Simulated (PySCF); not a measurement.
**NMR shielding calculation, with input and output: Ga2H3BrCl2**

Ga2H3BrCl2, SMILES [Br][GaH-]1[Cl+][GaH2-][Cl+]1, computed with GIAO PW91/def2-TZVP NMR shielding, non-relativistic, gas phase (PySCF 2.14.0).

The geometry comes from this level: GFN2-xTB. It belongs to a series of runs on one base structure; here: PW91/def2-TZVP; grid level 3. Figures and captions count atoms from 1; the log counts them from 0 in places.

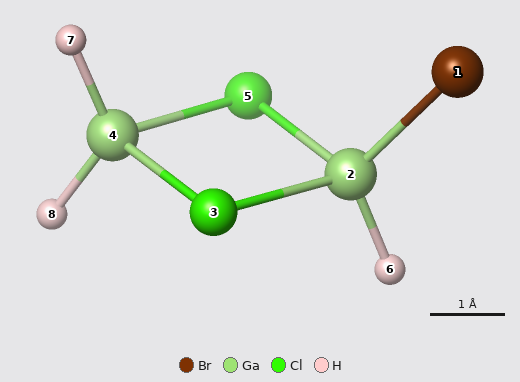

Fig. 1: The structure as given in the input (ball-and-stick view, seen at a tilt; atoms are numbered from 1 in the order of the input). Sticks mark near contacts. Bond lengths as drawn: Br–Ga 2.26 Å, Cl–Ga 2.29 to 2.30 Å and Ga–H 1.54 to 1.55 Å.

### Results in brief

| quantity | value |
| --- | --- |
| outcome | converged |
| total energy | −7346.693120 hartree |
| HOMO | −7.21 eV |
| LUMO | −1.97 eV |
| dipole moment | 1.37 D |
| isotropic shielding, Br | 2435.1 ppm |
| isotropic shielding, Ga | 1397.4 to 1413.9 ppm |
| isotropic shielding, Cl | 840.1 ppm |
| isotropic shielding, H | 25.2 to 25.9 ppm |
| hardware | 1 CPU thread, shared host |
| wall time | 49 s |
| peak memory | 1 GiB |

### Notes

Settings chosen away from the usual ones: PW91/def2-TZVP; grid level 3. Spin–orbit coupling is left out, which matters for the heavy atoms.

### The input
```
{"job": {"kind": "nmr", "xc": "PW91", "basis": "def2-TZVP", "pop": true, "grid": 3}, "charge": 0, "multiplicity": 1}
Br     3.241433     0.863411     0.363848
Ga     1.493850    -0.470344    -0.160343
Cl    -0.107231    -0.588883     1.488425
Ga    -1.653758     0.397653     0.123575
Cl    -0.067322     0.539582    -1.516867
H      1.766729    -1.887983    -0.687533
H     -1.960698     1.815958     0.651302
H     -2.703945    -0.659981    -0.286974
```

The first line tells a small driver script what to run in PySCF; the rest is the geometry in Å.

Command:
```bash
OMP_NUM_THREADS=1 python <driver script> task.json out
```

### Output
```
coarse grid: 42216 points
cycle   1  E = -7346.5016364690  dE = -1.517e+00  |g| = 1.489e+00  |ddm| = 2.561e+00
cycle   2  E = -7346.1689980708  dE =  3.326e-01  |g| = 2.341e+00  |ddm| = 1.829e+00
cycle   3  E = -7346.6851769411  dE = -5.162e-01  |g| = 1.992e-01  |ddm| = 1.270e+00
cycle   4  E = -7346.6914300587  dE = -6.253e-03  |g| = 8.179e-02  |ddm| = 2.020e-01
cycle   5  E = -7346.6930641374  dE = -1.634e-03  |g| = 2.577e-02  |ddm| = 8.855e-02
cycle   6  E = -7346.6931808926  dE = -1.168e-04  |g| = 8.633e-03  |ddm| = 2.138e-02
cycle   7  E = -7346.6931937481  dE = -1.286e-05  |g| = 8.427e-04  |ddm| = 5.895e-03
cycle   8  E = -7346.6931939036  dE = -1.555e-07  |g| = 4.855e-04  |ddm| = 1.375e-03
final grid: 129416 points
cycle   9  E = -7346.6931199486  dE = -4.052e-08  |g| = 8.071e-04  |ddm| = 2.006e-03
cycle  10  E = -7346.6931197260  dE =  2.225e-07  |g| = 1.277e-03  |ddm| = 1.935e-03
cycle  11  E = -7346.6931200908  dE = -3.648e-07  |g| = 9.923e-05  |ddm| = 1.221e-03
cycle  12  E = -7346.6931200929  dE = -2.034e-09  |g| = 1.629e-05  |ddm| = 8.116e-05
cycle  13  E = -7346.6931200929  dE = -4.002e-11  |g| = 4.430e-06  |ddm| = 1.122e-05
```

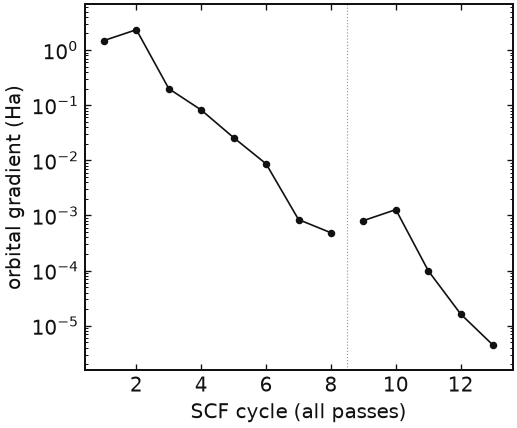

Fig. 2: Convergence of the self-consistent field: orbital gradient against the SCF cycle. The dotted line marks the change from a coarse to the final integration grid. The first 8 cycles use a coarse grid, the final grid takes over at cycle 9, and the field converges after 13 cycles in all.

```
converged SCF energy = -7346.6931200929

GIAO shielding tensors (ppm)
atom      isotropic    diamagn.    paramagn.     s11        s22        s33       span
  0 Br    2435.064    3122.901    -687.837   2131.577   2391.490   2782.124    650.546
  1 Ga    1397.356    2639.697   -1242.341   1250.272   1256.217   1685.578    435.307
  2 Cl     840.068    1148.480    -308.413    636.514    863.163   1020.526    384.011
  3 Ga    1413.852    2639.774   -1225.923   1244.824   1328.994   1667.737    422.913
  4 Cl     840.089    1148.472    -308.383    636.521    863.165   1020.581    384.059
  5 H       25.242      26.932      -1.690     17.666     19.959     38.101     20.435
  6 H       25.881      27.794      -1.913     19.836     20.417     37.388     17.552
  7 H       25.852      27.677      -1.825     19.941     20.035     37.581     17.640
```

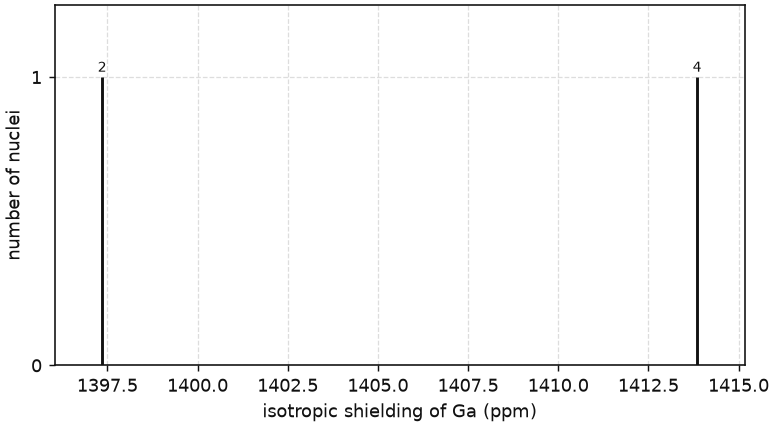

Fig. 3: Isotropic shieldings of the gallium nuclei in this fixed geometry, labelled by atom number; shielding grows to the right, so chemical shift grows to the left. The least shielded is Ga2 (1397.4 ppm), the most shielded Ga4 (1413.9 ppm).

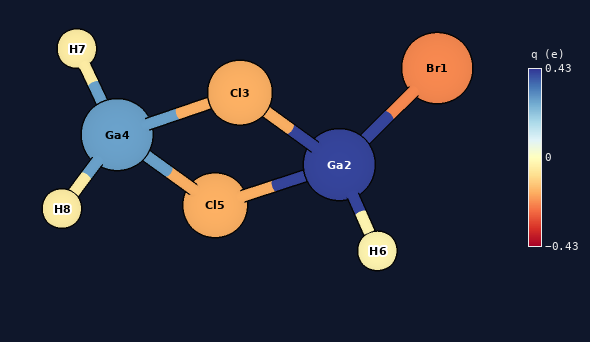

Fig. 4: Mulliken charges, as the colour of each atom (ball-and-stick view, seen at a tilt; atoms are numbered from 1 in the order of the input). By element: Br −0.22, Ga +0.27 to +0.41, Cl −0.17 and H −0.05 to −0.03 e.

Hardware: one thread of Arm Neoverse V2. The machine was shared with other jobs.
